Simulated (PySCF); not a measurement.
## Electronic structure of C2H9NO3Si3 (SMILES C/N=C/[SiH]1O[SiH2]O[SiH2]O1) in real space

The calculation's input:

```
{"job": {"kind": "nmr", "xc": "PBE0", "basis": "pcSseg-1"}, "charge": 0, "multiplicity": 1}
C     -3.793442    -0.270142     0.029262
N     -2.543499    -0.150897    -0.652790
C     -1.464712    -0.114390    -0.008171
Si     0.195706     0.036278    -0.881442
O      0.910174     1.401217    -0.348508
Si     2.367443     1.649615     0.327886
O      3.086889     0.213048     0.572794
Si     2.583079    -1.299686     0.258744
O      1.103941    -1.233723    -0.412392
H     -4.295537    -1.165029    -0.341056
H     -3.698684    -0.325035     1.123510
H     -4.409692     0.588173    -0.241639
H     -1.473551    -0.174853     1.097815
H      0.206576     0.072608    -2.332269
H      2.118632     2.235152     1.635081
H      3.183873     2.364860    -0.637993
H      2.423687    -1.975934     1.536187
H      3.490358    -1.844944    -0.736675
```

Run with:

```sh
OMP_NUM_THREADS=1 python probes_run.py task.json out
```

Geometry: GFN2-xTB.

The calculation used PBE0/pcSseg-1, SCF density, gas phase, non-relativistic in PySCF 2.14.0.

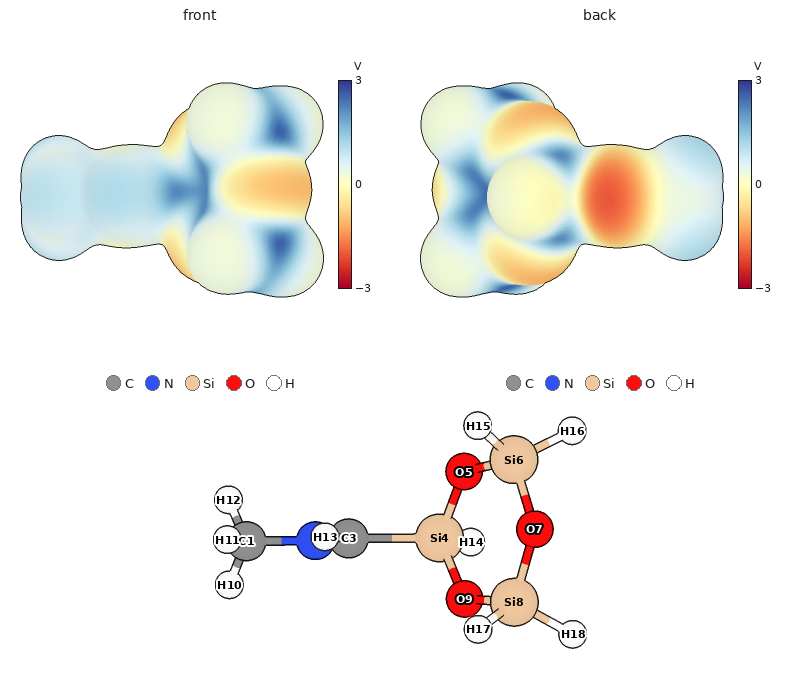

Figure 1. The molecular electrostatic potential painted on the density surface at 0.004 e/bohr³, seen from the front and from behind; red is negative and blue positive. The bare structure is drawn below in the same view.

### Describe the electrostatic potential map.

The most negative region (about −1.9 V) lies over N2, the most positive (about +2.5 V) over Si4, Si6 and Si8. N2 is a likely acceptor of a hydrogen bond.

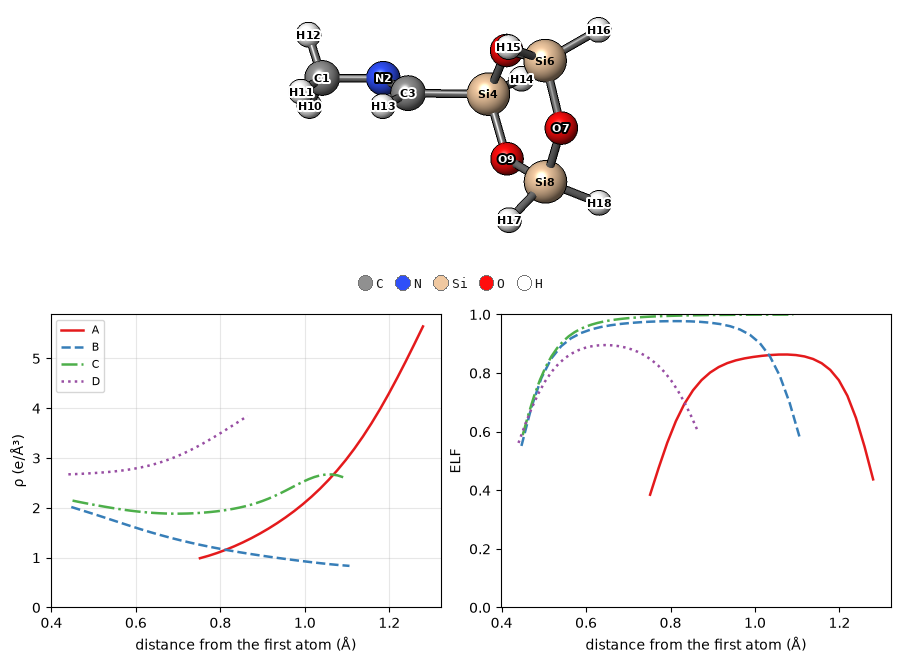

Figure 2. Total electron density and ELF along straight lines between neighbouring atoms. The curves leave out the atomic cores. The structure is drawn too.

### Which curve belongs to which contact (C–H, C–N, C–Si and Si–O)? The first atom named is at distance zero.

Curve A: Si–O (1.63 Å): ρ is about 1.2 e/Å³ halfway; the ELF peaks at about 0.85 between the atoms, as expected for a short, strongly polar bond. Curve B: C–Si (1.88 Å): ρ is about 0.99 e/Å³ halfway; the ELF peaks at about 1 between the atoms (a shared electron pair). Curve C: C–H (1.09 Å): the density is about 2 e/Å³ at the midpoint; the ELF climbs to about 1 towards the hydrogen, as it does in any bond to H (an ordinary covalent bond to hydrogen). Curve D: C–N (1.26 Å): ρ at the midpoint is about 2.8 e/Å³; the ELF peaks at about 0.90 between the atoms; a short, multiple covalent bond.

Timing: the PBE0/pcSseg-1 NMR shielding run behind this (18 atoms in its input) needed 43 s on one thread of Arm Neoverse V2, with a peak memory of 0.94 GiB. The host was shared with other jobs, which can slow a run.
